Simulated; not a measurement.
## Ligand exchange: C2H7NSi + SiH3F → C2H9NSi2 + HF

Species: C2H7NSi `C=C[SiH2]N`, singlet; SiH3F `F[SiH3]`, singlet; C2H9NSi2 `C=C[SiH2]N[SiH3]`, singlet; HF (hydrogen fluoride), singlet. The partners trade H for SiH3: N–H and F–SiH3 bonds give way to N–SiH3 and F–H.

Shapes, held fixed at every level: PBE0-D4/def2-TZVP. Flexible molecules stand in one conformer, not always the lowest. Programs: an electronic-structure code. The zero-point and thermal change to 298 K, harmonic and unscaled (PBE0-D4/def2-TZVP), is -1.7 kJ/mol.

| level | kind | ΔH(298 K) (kJ/mol) | less CCSD(T)/CBS estimate | core time (sum over the molecules) |
| --- | --- | --- | --- | --- |
| HF/def2-SVP | Hartree–Fock | +76.0 | +9.8 | – |
| PBE-D4/def2-TZVPP | GGA | +65.4 | -0.8 | 25 s |
| r2SCAN-D4/def2-TZVPP | meta-GGA | +73.9 | +7.7 | 49 s |
| BHLYP-D4/def2-TZVPP | global hybrid | +73.1 | +6.9 | 30 s |
| MP2/def2-SVP | perturbation theory | +63.8 | -2.4 | – |
| CCSD(T)/def2-SVP | coupled cluster or CI | +64.2 | -2.0 | 43 s |
| CCSD(T)/CBS estimate | coupled cluster or CI | +66.2 | 0.0 | 54 min |

The highest level, CCSD(T)/CBS estimate, gives ΔH(298 K) = +66.2 kJ/mol; the levels span +63.8 to +76.0. The column of differences is taken from that level and isn't an error. No measured value is set beside it here. The CBS estimate extrapolates MP2 from def2-TZVPP and def2-QZVPP and adds CCSD(T) − MP2 in the triple-zeta set, cores frozen. Core time is wall time times threads, on shared x86 and Arm servers, and rough.

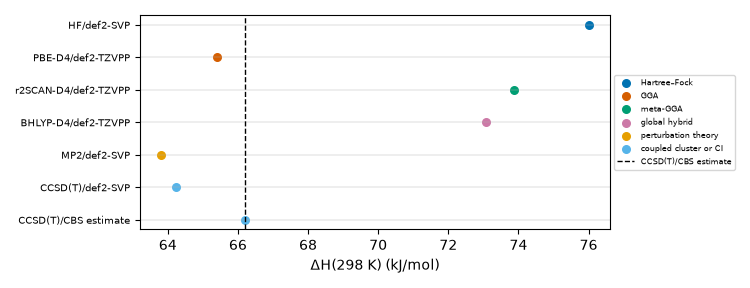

The values of the table, level by level.

Timing: 20 of the runs behind this (inputs of 2 to 14 atoms) took 0.15 s to 5.3 min of wall time each (median 3.2 s), on 2 to 4 threads of Arm Neoverse V2 (where recorded). Among them: PBE-D4/def2-TZVPP single point (4 runs), 0.2 to 6 s each; PBE0-D4/def2-TZVP vibrational analysis (4 runs), 1.2 s to 5.3 min each. The times give a sense of scale, and aren't a controlled comparison. Some hosts were shared, and the program was a development build.
